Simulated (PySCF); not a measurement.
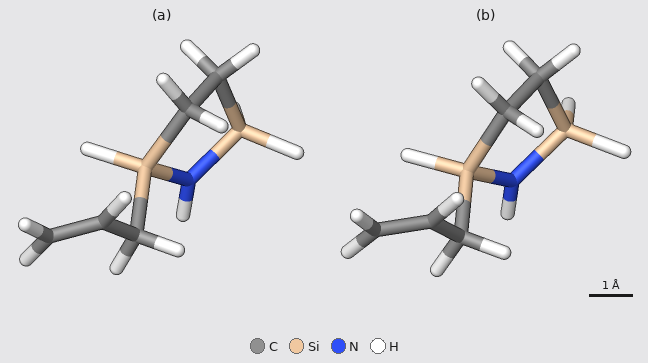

The structure of C$_{5}$H$_{13}$NSi$_{2}$ before (left) and after (right) a relaxation, at one scale.

Style: stick. Shown from a free direction.

The start comes from GFN2-xTB. Its atoms were then displaced at random by about 0.01 Å.

These are results of PBE0-D3(BJ)/def2-SVP geometry optimisation, gas phase (PySCF), not measurements. 

**Describe what moved and what it gained.**

The largest move after the best rigid fit is that of an H atom, 0.32 Å. By element the largest moves are H 0.32 Å, C 0.20 Å, Si 0.13 Å, N 0.10 Å. Near-neighbour distances that change, for instance: C–Si 1.949 → 1.894 Å, C–H 1.046 → 1.095 Å, H–Si 1.456 → 1.498 Å, C–C 1.299 → 1.336 Å. Among the angles between lasting bonds that change: H–Si–H 112.2° → 106.6°, Si–C–H 111.2° → 106.9°, C–C–H 121.1° → 118.2°. The energy falls by 30.5 kJ/mol in 9 geometry steps.

Timing: the PBE0-D3(BJ)/def2-SVP geometry optimisation behind this (21 atoms in its input) needed 2.5 min on one thread of Intel Xeon Platinum 8488C, with a peak memory of 0.8 GiB. The host was shared with other jobs, which can slow a run.
